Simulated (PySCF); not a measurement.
## Run report: C₄H₅NO, excited-state calculation

C₄H₅NO, SMILES Cc1cnoc1, computed with TDDFT PBE0/def2-SVPD, vertical, gas phase, core orbitals frozen in the response (PySCF 2.14.0).

The geometry comes from this level: GFN2-xTB.

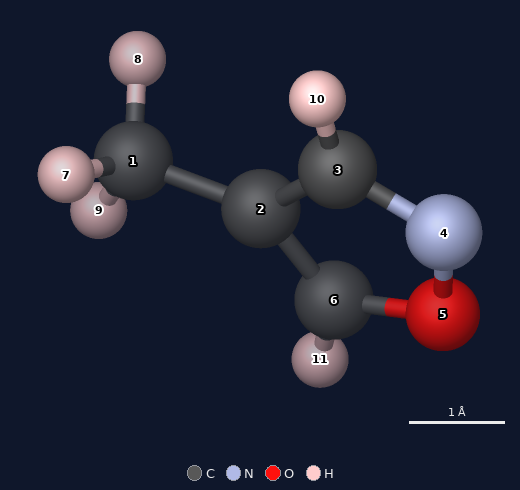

Figure 1. The structure (ball-and-stick view, seen at a tilt; atoms are numbered from 1 in the order of the input).

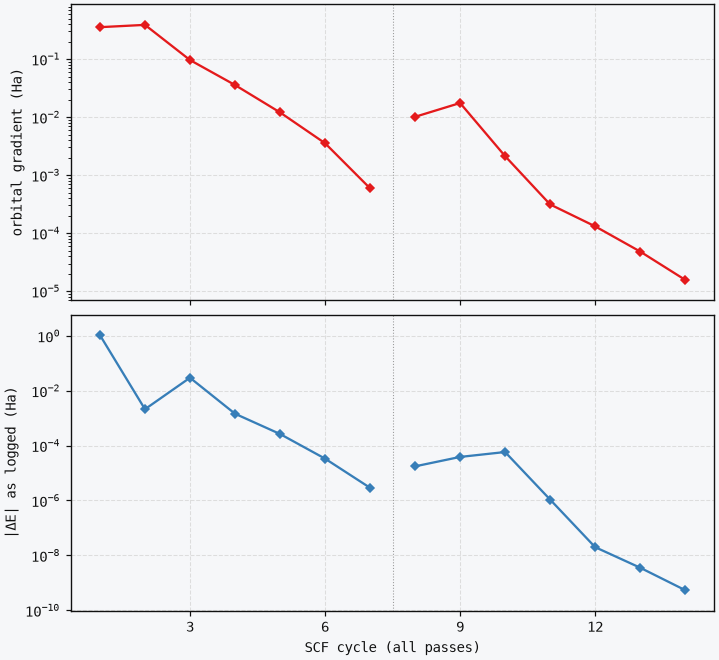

Figure 2. Convergence of the self-consistent field: orbital gradient and size of the energy change against the SCF cycle. The dotted line marks the change from a coarse to the final integration grid. The first 7 cycles use a coarse grid, the final grid takes over at cycle 8, and the field converges after 14 cycles in all.

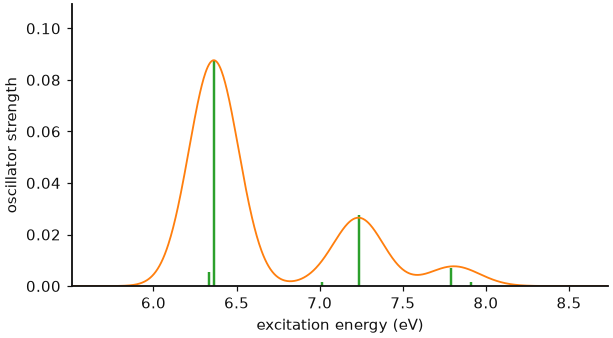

Figure 3. Computed excitations as sticks (degenerate states added up, dark ones marked on the axis), with a Gaussian envelope of 0.35 eV full width at half maximum, scaled to the tallest. Of the 6 states the lowest lies at 6.33 eV (f = 0.005); the strongest line is at 6.36 eV, or 195 nm (f = 0.088).

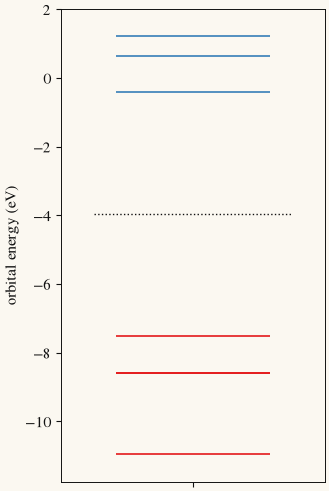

Figure 4. Orbital energies near the frontier; the dotted line parts filled from empty levels, and levels within 0.02 eV of each other stand side by side. Highest filled −7.51 eV, lowest empty −0.41 eV, 7.10 eV apart.

The input and output of the run follow.

### Input file
```
{"job": {"kind": "uv", "xc": "PBE0", "basis": "def2-SVPD", "nstates": 6, "ntriplets": 2}, "charge": 0, "multiplicity": 1}
C     -1.502862     0.128141    -0.061948
C     -0.026291    -0.020127     0.003771
C      0.964063     0.942618    -0.325291
N      2.162135     0.465740    -0.144775
O      2.025831    -0.800988     0.299773
C      0.723774    -1.094380     0.389597
H     -1.827385     0.951679     0.572490
H     -1.815893     0.346526    -1.082093
H     -1.990751    -0.784969     0.268714
H      0.827720     1.944532    -0.678834
H      0.465085    -2.076101     0.732632
```

The first line tells a small driver script what to run in PySCF; the rest is the geometry in Å.

Run as:
```bash
OMP_NUM_THREADS=1 python <driver script> task.json out
```

### Output
```
coarse grid: 9592 points
cycle   1  E = -284.7606608322  dE =  1.060e+00  |g| = 3.553e-01  |ddm| = 5.087e+00
cycle   2  E = -284.7585401798  dE =  2.121e-03  |g| = 3.893e-01  |ddm| = 1.225e+00
cycle   3  E = -284.7883321423  dE = -2.979e-02  |g| = 9.643e-02  |ddm| = 5.061e-01
cycle   4  E = -284.7897861692  dE = -1.454e-03  |g| = 3.577e-02  |ddm| = 1.179e-01
cycle   5  E = -284.7900515306  dE = -2.654e-04  |g| = 1.207e-02  |ddm| = 6.707e-02
cycle   6  E = -284.7900851101  dE = -3.358e-05  |g| = 3.554e-03  |ddm| = 2.275e-02
cycle   7  E = -284.7900880134  dE = -2.903e-06  |g| = 5.936e-04  |ddm| = 5.609e-03
final grid: 93896 points
cycle   8  E = -284.8332178167  dE = -1.756e-05  |g| = 1.013e-02  |ddm| = 9.263e-02
cycle   9  E = -284.8331791113  dE =  3.871e-05  |g| = 1.752e-02  |ddm| = 2.915e-02
cycle  10  E = -284.8332375079  dE = -5.840e-05  |g| = 2.128e-03  |ddm| = 1.813e-02
cycle  11  E = -284.8332385887  dE = -1.081e-06  |g| = 3.130e-04  |ddm| = 3.348e-03
cycle  12  E = -284.8332386087  dE = -1.996e-08  |g| = 1.312e-04  |ddm| = 5.980e-04
cycle  13  E = -284.8332386123  dE = -3.552e-09  |g| = 4.827e-05  |ddm| = 2.749e-04
cycle  14  E = -284.8332386128  dE = -5.399e-10  |g| = 1.568e-05  |ddm| = 9.656e-05
converged SCF energy = -284.8332386128

Static polarisability (au): isotropic 53.585, principal 37.982 59.082 63.691

Singlet excitations
state   eV       nm        f      main configurations
  1   6.3339    195.7   0.00536   H-1->L 0.98
  2   6.3646    194.8   0.08763   H->L 0.89
  3   7.0147    176.7   0.00144   H->L+1 0.98
  4   7.2368    171.3   0.02763   H-2->L 0.61, H->L+2 0.29
  5   7.7921    159.1   0.00707   H->L+3 0.96
  6   7.9112    156.7   0.00138   H->L+4 0.94

Triplet excitations (Tamm-Dancoff, eV): 4.2463 5.3218
```

### Key numbers

| quantity | value |
| --- | --- |
| outcome | converged |
| total energy | −284.833239 hartree |
| HOMO | −7.51 eV |
| LUMO | −0.41 eV |
| dipole moment | 3.41 D |
| mean polarisability | 53.58 a.u. |
| lowest singlet excitation | 6.33 eV |
| hardware | 1 CPU thread, shared host |
| wall time | 14 s |
| peak memory | 0.71 GiB |

Hardware used: one thread of Arm Neoverse V1. The machine was shared with other jobs.
